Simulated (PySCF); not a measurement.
# C2H6N2SeSi: core binding energies at several levels of theory, part 3 of 4

PySCF 2.14.0. Atoms count from 0. Earlier steps stand in the parts before.

## Step 7: X-ray photoelectron lines: HF, X2C

Job settings and geometry (Å):

```
{"job": {"kind": "xps", "xc": "HF"}, "charge": 0, "multiplicity": 1}
N     -2.030418    -2.090239    -1.760151
C     -1.487573    -1.343053    -1.058320
Si    -0.580376    -0.166877     0.075720
N     -0.865210     1.408924    -0.538018
C      1.254039    -0.531129     0.009071
Se     2.227453     0.790550     1.083514
H     -1.082797    -0.487823     1.447327
H     -1.804906     1.720418    -0.755072
H     -0.287232     2.164733    -0.182907
H      1.620632    -0.391904    -1.019546
H      1.514646    -1.548833     0.332555
H      1.557763     0.446770     2.349642
```

Method: delta-SCF UKS HF, pcX-2 on the ionised atom, pcseg-1 elsewhere, spin-free X2C.

The log of the run:

```text
ground state, core basis on atom 0 (N), 162 functions
  cycle   1  E = -2899.16578053  |g| = 5.53e-01
  cycle   2  E = -2899.23232311  |g| = 4.32e-01
  cycle   3  E = -2899.27268174  |g| = 8.39e-02
  cycle   4  E = -2899.27513120  |g| = 2.88e-02
  cycle   5  E = -2899.27538930  |g| = 6.81e-03
  cycle   6  E = -2899.27540868  |g| = 2.48e-03
  cycle   7  E = -2899.27541118  |g| = 7.42e-04
  cycle   8  E = -2899.27541144  |g| = 2.04e-04
  E(ground) = -2899.27541144 Eh
hole in N 1s of atom 0
  cycle   1  E = -2883.68405317  |g| = 1.82e+00
  cycle   2  E = -2883.94057881  |g| = 1.24e+00
  cycle   3  E = -2884.36469226  |g| = 2.23e-01
  cycle   4  E = -2884.38402355  |g| = 5.65e-02
  cycle   5  E = -2884.38630261  |g| = 2.75e-02
  cycle   6  E = -2884.38847718  |g| = 2.23e-02
  cycle   7  E = -2884.39073535  |g| = 1.77e-02
  cycle   8  E = -2884.39294137  |g| = 1.08e-02
  cycle   9  E = -2884.39317918  |g| = 2.00e-03
  cycle  10  E = -2884.39318256  |g| = 9.47e-04
  cycle  11  E = -2884.39318396  |g| = 3.49e-04
  E(ion) = -2884.39318396 Eh   <S^2> = 1.0094   hole on atom = 1.000   binding energy = 404.966 eV
ground state, core basis on atom 1 (C), 162 functions
  cycle   1  E = -2899.26812215  |g| = 3.30e-02
  cycle   2  E = -2899.26820686  |g| = 1.93e-02
  cycle   3  E = -2899.26827817  |g| = 6.39e-03
  cycle   4  E = -2899.26828689  |g| = 2.83e-04
  E(ground) = -2899.26828689 Eh
hole in C 1s of atom 1
  cycle   1  E = -2888.00949959  |g| = 1.48e+00
  cycle   2  E = -2888.21116945  |g| = 9.77e-01
  cycle   3  E = -2888.50544767  |g| = 3.09e-01
  cycle   4  E = -2888.54236407  |g| = 5.54e-02
  cycle   5  E = -2888.54488537  |g| = 2.87e-02
  cycle   6  E = -2888.54716283  |g| = 2.78e-02
  cycle   7  E = -2888.54907932  |g| = 2.76e-02
  cycle   8  E = -2888.55174926  |g| = 2.71e-02
  cycle   9  E = -2888.53366624  |g| = 1.14e-01
  cycle  10  E = -2888.56230538  |g| = 8.63e-03
  cycle  11  E = -2888.56280470  |g| = 2.47e-03
  cycle  12  E = -2888.56281400  |g| = 1.74e-03
  cycle  13  E = -2888.56282644  |g| = 5.21e-04
  cycle  14  E = -2888.56282785  |g| = 1.35e-04
  E(ion) = -2888.56282785 Eh   <S^2> = 1.3379   hole on atom = 1.000   binding energy = 291.310 eV
ground state, core basis on atom 2 (Si), 173 functions
  cycle   1  E = -2899.33726187  |g| = 7.59e-02
  cycle   2  E = -2899.33757399  |g| = 8.92e-03
  cycle   3  E = -2899.33759120  |g| = 2.76e-03
  cycle   4  E = -2899.33759325  |g| = 9.91e-04
  cycle   5  E = -2899.33759357  |g| = 4.81e-04
  E(ground) = -2899.33759357 Eh
hole in Si 1s of atom 2
  cycle   1  E = -2830.34591292  |g| = 4.32e+00
  cycle   2  E = -2831.25435292  |g| = 1.03e+00
  cycle   3  E = -2831.37472757  |g| = 2.00e-01
  cycle   4  E = -2831.38714255  |g| = 1.08e-01
  cycle   5  E = -2831.39232438  |g| = 1.38e-02
  cycle   6  E = -2831.39244388  |g| = 4.54e-03
  cycle   7  E = -2831.39247285  |g| = 2.03e-03
  cycle   8  E = -2831.39247989  |g| = 1.20e-03
  cycle   9  E = -2831.39248364  |g| = 7.49e-04
  cycle  10  E = -2831.39248594  |g| = 6.13e-04
  cycle  11  E = -2831.39248763  |g| = 5.83e-04
  cycle  12  E = -2831.39248929  |g| = 5.70e-04
  cycle  13  E = -2831.39249536  |g| = 5.28e-04
  cycle  14  E = -2831.39250657  |g| = 4.45e-04
  E(ion) = -2831.39250657 Eh   <S^2> = 0.7558   hole on atom = 1.000   binding energy = 1848.880 eV
hole in Si 2p of atom 2
  cycle   1  E = -2895.05966965  |g| = 1.21e+00
  cycle   2  E = -2895.31789839  |g| = 4.59e-01
  cycle   3  E = -2895.37176691  |g| = 1.27e-01
  cycle   4  E = -2895.37827394  |g| = 4.00e-02
  cycle   5  E = -2895.37911139  |g| = 9.44e-03
  cycle   6  E = -2895.37920502  |g| = 4.38e-03
  cycle   7  E = -2895.37924313  |g| = 2.45e-03
  cycle   8  E = -2895.37925686  |g| = 1.82e-03
  cycle   9  E = -2895.37926902  |g| = 1.60e-03
  cycle  10  E = -2895.37928034  |g| = 1.55e-03
  cycle  11  E = -2895.37929708  |g| = 1.50e-03
  cycle  12  E = -2895.37934927  |g| = 1.37e-03
  cycle  13  E = -2895.37944985  |g| = 1.05e-03
  cycle  14  E = -2895.37950179  |g| = 6.22e-04
  cycle  15  E = -2895.37951022  |g| = 3.46e-04
  E(ion) = -2895.37951022 Eh   <S^2> = 0.7997   hole on atom = 1.002   binding energy = 107.705 eV
  2p3/2 = 107.481 eV   2p1/2 = 108.076 eV
ground state, core basis on atom 3 (N), 162 functions
  cycle   1  E = -2899.27628127  |g| = 3.01e-02
  cycle   2  E = -2899.27637627  |g| = 5.07e-03
  cycle   3  E = -2899.27638176  |g| = 2.86e-03
  cycle   4  E = -2899.27638354  |g| = 5.90e-04
  cycle   5  E = -2899.27638366  |g| = 2.99e-04
  E(ground) = -2899.27638366 Eh
hole in N 1s of atom 3
  cycle   1  E = -2883.70705226  |g| = 1.84e+00
  cycle   2  E = -2884.13968923  |g| = 9.87e-01
  cycle   3  E = -2884.39459438  |g| = 1.05e-01
  cycle   4  E = -2884.39826895  |g| = 3.01e-02
  cycle   5  E = -2884.39875313  |g| = 1.76e-02
  cycle   6  E = -2884.39908022  |g| = 7.03e-03
  cycle   7  E = -2884.39916249  |g| = 2.19e-03
  cycle   8  E = -2884.39916893  |g| = 9.14e-04
  cycle   9  E = -2884.39917001  |g| = 3.23e-04
  E(ion) = -2884.39917001 Eh   <S^2> = 0.7746   hole on atom = 1.000   binding energy = 404.830 eV
ground state, core basis on atom 4 (C), 162 functions
  cycle   1  E = -2899.26601974  |g| = 3.52e-02
  cycle   2  E = -2899.26620178  |g| = 1.10e-02
  cycle   3  E = -2899.26622690  |g| = 4.38e-03
  cycle   4  E = -2899.26623159  |g| = 5.55e-04
  cycle   5  E = -2899.26623175  |g| = 3.43e-04
  E(ground) = -2899.26623175 Eh
hole in C 1s of atom 4
  cycle   1  E = -2887.98955725  |g| = 1.50e+00
  cycle   2  E = -2888.27515941  |g| = 9.08e-01
  cycle   3  E = -2888.56387293  |g| = 1.28e-01
  cycle   4  E = -2888.57148471  |g| = 3.24e-02
  cycle   5  E = -2888.57225347  |g| = 2.09e-02
  cycle   6  E = -2888.57280395  |g| = 1.23e-02
  cycle   7  E = -2888.57325930  |g| = 5.83e-03
  cycle   8  E = -2888.57337625  |g| = 2.78e-03
  cycle   9  E = -2888.57340031  |g| = 1.42e-03
  cycle  10  E = -2888.57340750  |g| = 7.28e-04
  cycle  11  E = -2888.57340962  |g| = 3.38e-04
  E(ion) = -2888.57340962 Eh   <S^2> = 0.8083   hole on atom = 1.000   binding energy = 290.967 eV
```

Run time: 57 s. Hardware: 1 thread of Arm Neoverse V1, shared host; peak memory 0.68 GiB.

The holes in one table. −ε is the ground-state orbital energy:

| hole | stands for | environment | ΔSCF (eV; 2p as the shell's mean) | −ε (eV) | ⟨S²⟩ |
| --- | --- | --- | --- | --- | --- |
| N1s on N0 | N0 | nitrile nitrogen | 404.97 (doubtful) | 424.3 | 1.009 |
| C1s on C1 | C1 | nitrile carbon | 291.31 (doubtful) | 306.4 | 1.338 |
| Si1s on Si2 | Si2 | silicon bonded to 2 C, N, H | 1848.88 | 1877.4 | 0.756 |
| Si2p on Si2 | Si2 | silicon bonded to 2 C, N, H | 107.68 | 116.4 | 0.800 |
| N1s on N3 | N3 | nitrogen bonded to Si, 2 H | 404.83 | 423.7 | 0.775 |
| C1s on C4 | C4 | sp3 CH2 bonded to Se and Si | 290.97 | 306.9 | 0.808 |

Doubtful: the ion did not converge, its hole moved, or its ⟨S²⟩ is well above 0.75.

With the spin-orbit splitting: Si2 2p3/2 107.48, 2p1/2 108.08 eV. The table gives each 2p level as the mean over the whole 2p shell (two parts 2p3/2, one part 2p1/2), which differs a little from the single hole in the log.

## Step 8: Core-electron binding energies: SCAN, X2C

Same as in step 7 but for these lines:

```diff
@@ -1,2 +1,2 @@
-{"job": {"kind": "xps", "xc": "HF"}, "charge": 0, "multiplicity": 1}
+{"job": {"kind": "xps", "basis": "pcX-1"}, "charge": 0, "multiplicity": 1}
 N     -2.030418    -2.090239    -1.760151
```

Method: delta-SCF UKS SCAN, pcX-1 on the ionised atom, pcseg-1 elsewhere, spin-free X2C.

The log of the run:

```text
ground state, core basis on atom 0 (N), 141 functions
  cycle   1  E = -2902.69367852  |g| = 5.80e-01
  cycle   2  E = -2902.51281341  |g| = 1.04e+00
  cycle   3  E = -2902.74911472  |g| = 3.43e-01
  cycle   4  E = -2902.77453768  |g| = 8.26e-02
  cycle   5  E = -2902.77618888  |g| = 2.09e-02
  cycle   6  E = -2902.77629928  |g| = 4.08e-03
  cycle   7  E = -2902.77630794  |g| = 1.81e-03
  cycle   8  E = -2902.77630250  |g| = 5.23e-04
  cycle   9  E = -2902.77630418  |g| = 1.56e-04
  E(ground) = -2902.82496144 Eh
hole in N 1s of atom 0
  cycle   1  E = -2887.18659509  |g| = 1.84e+00
  cycle   2  E = -2882.73238857  |g| = 2.76e+00
  cycle   3  E = -2886.99052351  |g| = 1.17e+00
  cycle   4  E = -2887.65496273  |g| = 7.35e-01
  cycle   5  E = -2887.68851617  |g| = 5.53e-01
  cycle   6  E = -2887.85872940  |g| = 1.95e-01
  cycle   7  E = -2887.85479153  |g| = 1.93e-01
  cycle   8  E = -2887.88805016  |g| = 4.38e-02
  cycle   9  E = -2887.88946631  |g| = 1.12e-02
  cycle  10  E = -2887.88956845  |g| = 9.77e-03
  cycle  11  E = -2887.88965724  |g| = 5.88e-03
  cycle  12  E = -2887.88969510  |g| = 2.89e-03
  cycle  13  E = -2887.88970515  |g| = 1.07e-03
  cycle  14  E = -2887.88970828  |g| = 3.96e-04
  E(ion) = -2887.93879637 Eh   <S^2> = 0.8407   hole on atom = 1.000   binding energy = 405.073 eV
ground state, core basis on atom 1 (C), 141 functions
  cycle   1  E = -2902.77140239  |g| = 7.59e-02
  cycle   2  E = -2902.76038564  |g| = 2.31e-01
  cycle   3  E = -2902.77258180  |g| = 1.23e-02
  cycle   4  E = -2902.77261317  |g| = 4.26e-03
  cycle   5  E = -2902.77262144  |g| = 1.76e-03
  cycle   6  E = -2902.77261894  |g| = 3.05e-04
  E(ground) = -2902.82469169 Eh
hole in C 1s of atom 1
  cycle   1  E = -2891.50872135  |g| = 1.50e+00
  cycle   2  E = -2886.09288143  |g| = 2.70e+00
  cycle   3  E = -2887.35035948  |g| = 1.85e+00
  cycle   4  E = -2891.68966651  |g| = 9.25e-01
  cycle   5  E = -2890.83571019  |g| = 9.49e-01
  cycle   6  E = -2891.99326033  |g| = 2.99e-01
  cycle   7  E = -2892.04082473  |g| = 1.77e-01
  cycle   8  E = -2892.05250605  |g| = 9.74e-02
  cycle   9  E = -2892.05924307  |g| = 2.99e-02
  cycle  10  E = -2892.05983145  |g| = 1.37e-02
  cycle  11  E = -2892.05999142  |g| = 5.08e-03
  cycle  12  E = -2892.06000728  |g| = 4.86e-03
  cycle  13  E = -2892.06003989  |g| = 1.74e-03
  cycle  14  E = -2892.06004665  |g| = 8.34e-04
  cycle  15  E = -2892.06004920  |g| = 6.98e-04
  cycle  16  E = -2892.06004878  |g| = 4.46e-04
  E(ion) = -2892.11053739 Eh   <S^2> = 0.8281   hole on atom = 1.000   binding energy = 291.547 eV
ground state, core basis on atom 2 (Si), 153 functions
  cycle   1  E = -2902.87242422  |g| = 1.87e-01
  cycle   2  E = -2902.86820543  |g| = 1.47e-01
  cycle   3  E = -2902.86227550  |g| = 2.15e-01
  cycle   4  E = -2902.87309983  |g| = 1.42e-02
  cycle   5  E = -2902.87314584  |g| = 4.06e-03
  cycle   6  E = -2902.87314966  |g| = 1.01e-03
  cycle   7  E = -2902.87314858  |g| = 3.26e-04
  E(ground) = -2902.88119125 Eh
hole in Si 1s of atom 2
  cycle   1  E = -2833.90141942  |g| = 4.35e+00
  cycle   2  E = -2832.91077162  |g| = 2.51e+00
  cycle   3  E = -2832.89435863  |g| = 1.83e+00
  cycle   4  E = -2834.65298277  |g| = 7.74e-01
  cycle   5  E = -2834.83318206  |g| = 4.92e-01
  cycle   6  E = -2834.94918346  |g| = 1.08e-01
  cycle   7  E = -2834.95489738  |g| = 4.99e-02
  cycle   8  E = -2834.95615923  |g| = 1.26e-02
  cycle   9  E = -2834.95624395  |g| = 4.37e-03
  cycle  10  E = -2834.95625547  |g| = 1.21e-03
  cycle  11  E = -2834.95625521  |g| = 5.91e-04
  cycle  12  E = -2834.95625732  |g| = 2.28e-04
  E(ion) = -2834.97372653 Eh   <S^2> = 0.7521   hole on atom = 1.000   binding energy = 1847.856 eV
hole in Si 2p of atom 2
  cycle   1  E = -2898.55907775  |g| = 1.24e+00
  cycle   2  E = -2897.84911928  |g| = 1.49e+00
  cycle   3  E = -2898.47754477  |g| = 8.85e-01
  cycle   4  E = -2898.83136290  |g| = 3.21e-01
  cycle   5  E = -2898.87321763  |g| = 1.25e-01
  cycle   6  E = -2898.88126808  |g| = 4.16e-02
  cycle   7  E = -2898.88219333  |g| = 1.10e-02
  cycle   8  E = -2898.88225102  |g| = 3.75e-03
  cycle   9  E = -2898.88225806  |g| = 9.57e-04
  cycle  10  E = -2898.88225902  |g| = 3.37e-04
  E(ion) = -2898.90242118 Eh   <S^2> = 0.7514   hole on atom = 1.003   binding energy = 108.268 eV
  2p3/2 = 108.019 eV   2p1/2 = 108.641 eV
ground state, core basis on atom 3 (N), 141 functions
  cycle   1  E = -2902.77446091  |g| = 5.16e-02
  cycle   2  E = -2902.77365494  |g| = 7.80e-02
  cycle   3  E = -2902.77490525  |g| = 2.31e-02
  cycle   4  E = -2902.77498616  |g| = 1.37e-02
  cycle   5  E = -2902.77502746  |g| = 2.81e-03
  cycle   6  E = -2902.77503076  |g| = 3.62e-04
  E(ground) = -2902.82319515 Eh
hole in N 1s of atom 3
  cycle   1  E = -2887.19116469  |g| = 1.85e+00
  cycle   2  E = -2885.63106202  |g| = 2.30e+00
  cycle   3  E = -2887.67351702  |g| = 6.26e-01
  cycle   4  E = -2887.67189041  |g| = 6.50e-01
  cycle   5  E = -2887.84145149  |g| = 3.03e-01
  cycle   6  E = -2887.88465711  |g| = 5.74e-02
  cycle   7  E = -2887.88631597  |g| = 1.99e-02
  cycle   8  E = -2887.88653275  |g| = 7.50e-03
  cycle   9  E = -2887.88656314  |g| = 2.40e-03
  cycle  10  E = -2887.88656836  |g| = 7.95e-04
  cycle  11  E = -2887.88656586  |g| = 2.52e-04
  E(ion) = -2887.93449030 Eh   <S^2> = 0.7641   hole on atom = 1.000   binding energy = 405.142 eV
ground state, core basis on atom 4 (C), 141 functions
  cycle   1  E = -2902.77340712  |g| = 4.84e-02
  cycle   2  E = -2902.77235344  |g| = 7.95e-02
  cycle   3  E = -2902.77389488  |g| = 5.42e-03
  cycle   4  E = -2902.77390303  |g| = 3.70e-03
  cycle   5  E = -2902.77390878  |g| = 1.97e-03
  cycle   6  E = -2902.77390876  |g| = 6.24e-04
  cycle   7  E = -2902.77390997  |g| = 6.65e-05
  E(ground) = -2902.82384831 Eh
hole in C 1s of atom 4
  cycle   1  E = -2891.48844774  |g| = 1.51e+00
  cycle   2  E = -2890.42425152  |g| = 2.00e+00
  cycle   3  E = -2891.94656708  |g| = 5.12e-01
  cycle   4  E = -2891.92499871  |g| = 5.47e-01
  cycle   5  E = -2892.06011946  |g| = 1.71e-01
  cycle   6  E = -2892.07419642  |g| = 3.25e-02
  cycle   7  E = -2892.07470384  |g| = 1.25e-02
  cycle   8  E = -2892.07478035  |g| = 3.48e-03
  cycle   9  E = -2892.07478948  |g| = 1.18e-03
  cycle  10  E = -2892.07479128  |g| = 5.76e-04
  cycle  11  E = -2892.07478999  |g| = 2.03e-04
  E(ion) = -2892.12432805 Eh   <S^2> = 0.7715   hole on atom = 1.000   binding energy = 291.149 eV
```

It took 42 s on 1 thread of Arm Neoverse V1, shared host; peak memory 0.52 GiB.

The holes in one table. −ε is the ground-state orbital energy:

| hole | stands for | environment | ΔSCF (eV; 2p as the shell's mean) | −ε (eV) | ⟨S²⟩ |
| --- | --- | --- | --- | --- | --- |
| N1s on N0 | N0 | nitrile nitrogen | 405.07 | 386.0 | 0.841 |
| C1s on C1 | C1 | nitrile carbon | 291.55 | 274.1 | 0.828 |
| Si1s on Si2 | Si2 | silicon bonded to 2 C, N, H | 1847.86 | 1794.6 | 0.752 |
| Si2p on Si2 | Si2 | silicon bonded to 2 C, N, H | 108.23 | 97.4 | 0.751 |
| N1s on N3 | N3 | nitrogen bonded to Si, 2 H | 405.14 | 385.9 | 0.764 |
| C1s on C4 | C4 | sp3 CH2 bonded to Se and Si | 291.15 | 274.7 | 0.772 |

With the spin-orbit splitting: Si2 2p3/2 108.02, 2p1/2 108.64 eV. The table gives each 2p level as the mean over the whole 2p shell (two parts 2p3/2, one part 2p1/2), which differs a little from the single hole in the log.

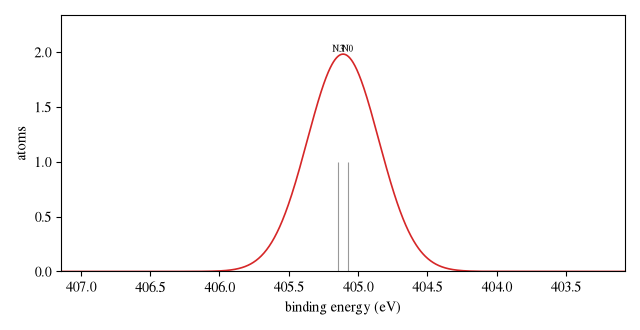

The N1s photoelectron lines, weighted by the number of atoms. Lines are broadened to a width of 0.60 eV (Gaussian).

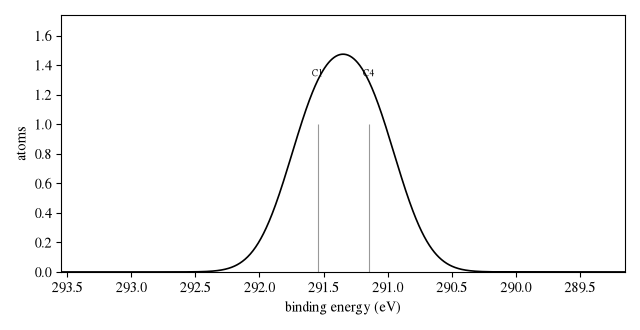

The C1s photoelectron lines, weighted by the number of atoms. Lines are broadened to a width of 0.60 eV (Gaussian).

[end of part 3 of 4]
